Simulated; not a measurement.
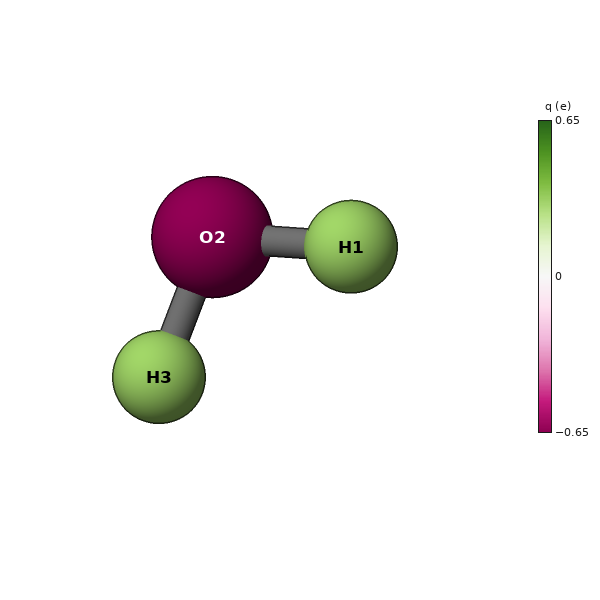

Atoms are coloured by their Mulliken charges. The geometry was computed by an optimisation with PBE0-D4/def2-TZVP. Level of theory: RKS PBE0-D4/def2-TZVP.

List the Mulliken charges.

```
atom  value (e)
  H1       0.32
  O2      −0.65
  H3       0.32
```

Mulliken values depend strongly on the basis set and can even reverse the polarity of a bond.

Time and hardware: the PBE0-D4/def2-TZVP vibrational analysis behind this (3 atoms in its input) needed 0.65 s of wall time on 5 threads of AMD EPYC 7R13. The host was shared, so the time is rough. The program was a development build.
